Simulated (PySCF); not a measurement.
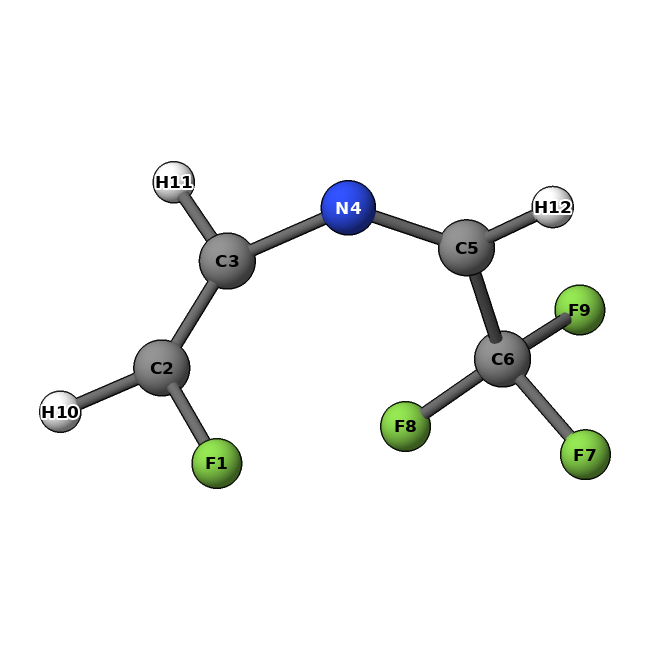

The questions are on isotropic NMR shieldings of the F atoms. Geometry: a frame of a GFN2-xTB molecular-dynamics simulation, not a minimum. Properties computed with GIAO PBE0/pcSseg-1 NMR shielding, non-relativistic, gas phase (PySCF 2.14.0).

List the isotropic NMR shieldings of the F atoms.

```json
{"atom": "F1", "σ (ppm)": "317.1"}
{"atom": "F7", "σ (ppm)": "245.7"}
{"atom": "F8", "σ (ppm)": "276.8"}
{"atom": "F9", "σ (ppm)": "234.7"}
```

The PBE0/pcSseg-1 NMR shielding run behind this (12 atoms in its input) took 44 s of wall time on one thread (processor not recorded).
